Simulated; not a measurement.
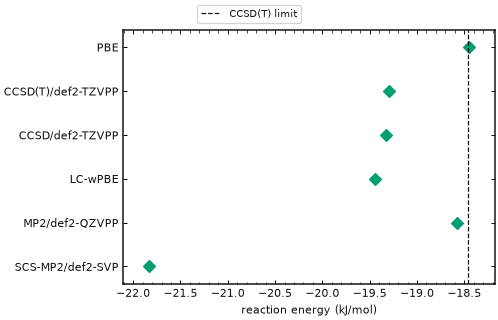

Electronic reaction energy of CH₃BF₂O (FBOCF) + GeH₄O ([OH][GeH3]) → BGeH₄OF (FB[O][GeH3]) + CH₃FO (OCF) (SMILES in brackets) at several levels (functionals in def2-TZVPP unless a basis is named), isolated molecules at PBE0-D4 triple-zeta geometries, minima by their frequencies, no zero-point or thermal terms. The line is frozen-core CCSD(T) at the basis limit (MP2 extrapolated from triple and quadruple zeta, plus CCSD(T) less MP2 in a smaller set). The distance of CCSD(T)/def2-TZVPP, CCSD/def2-TZVPP, MP2/def2-QZVPP and SCS-MP2/def2-SVP to the limit includes basis error.

> What range do the values span, the line included?

From −21.8 kJ/mol (SCS-MP2/def2-SVP) to −18.4 kJ/mol (PBE).

> Give the values.

```tsv
level	kJ/mol	less CCSD(T) limit
PBE	−18.4	0.0
CCSD(T)/def2-TZVPP	−19.3	−0.8
CCSD/def2-TZVPP	−19.3	−0.9
LC-wPBE	−19.4	−1.0
MP2/def2-QZVPP	−18.6	−0.1
SCS-MP2/def2-SVP	−21.8	−3.4
CCSD(T) limit	−18.5	0.0
```

Caveats: no scalar relativity up to krypton; outer-core shells are correlated without core-valence functions, which makes the correlated values less sure; one conformer of each flexible molecule.
